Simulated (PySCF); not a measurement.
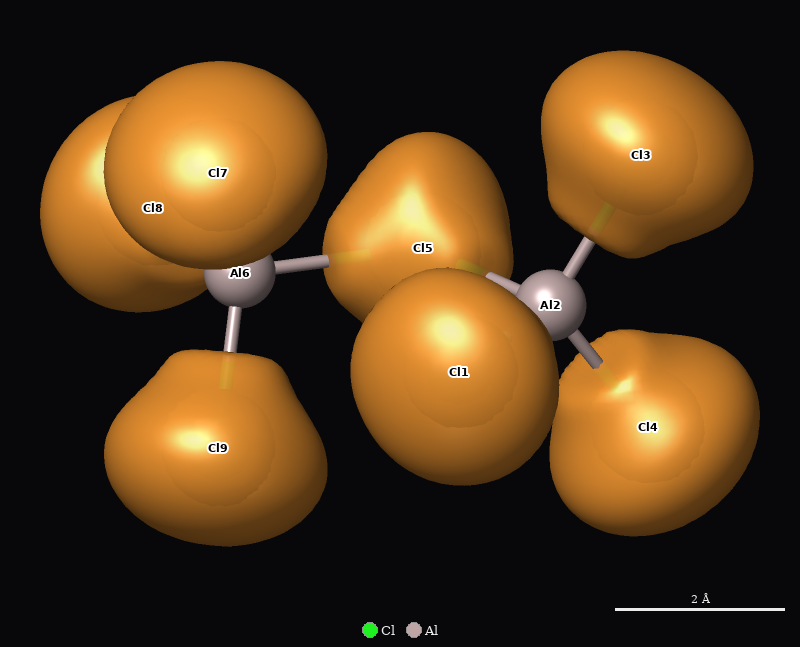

The picture shows: Al$_{2}$Cl$_{7}$ (SMILES [Cl][Al-]([Cl])([Cl])[Cl+][Al-]([Cl])([Cl])[Cl]) (charge −1). Isosurface of the electron localisation function at 0.75 (orange), seen at a tilt. Core shells and regions of very low density are left out.

Geometry: PBE0-D3(BJ)/def2-SVP.

All numbers below come from PBE0/pcSseg-1, SCF density, gas phase, non-relativistic in PySCF.

```
atom    x (Å)    y (Å)    z (Å)
  Cl   0.0652   2.3513  -0.9082
  Al  -1.5779   1.0486  -0.6134
  Cl  -2.7341   1.4608   1.1240
  Cl  -2.7596   0.7427  -2.3568
  Cl  -0.7392  -1.0482  -0.1921
  Al   1.5603  -1.0894  -0.1304
  Cl   2.1509   0.2071   1.4410
  Cl   1.8895  -3.1518   0.3074
  Cl   2.2027  -0.5385  -2.0738
```

Question: Identify the bonds, lone pairs and shells in this picture.

Answer: The ELF exceeds this value in seven regions on Cl in which the atom's valence shell and bonds are merged.

Values along some short contacts:
Al–Cl (2.12 Å): the ELF peaks at about 0.90 in the valence shell of Cl, 0.9 Å from its nucleus, and is about 0.85 at the midpoint. Al–Cl (2.30 Å): the ELF peaks at about 0.90 in the valence shell of Cl, 0.9 Å from its nucleus, and is about 0.85 at the midpoint.

Timing: the PBE0/pcSseg-1 NMR shielding run behind this (9 atoms in its input) needed 49 s of wall time on one thread of Arm Neoverse V1, with a peak memory of 1.5 GiB. The host was shared with other jobs, which can slow a run.
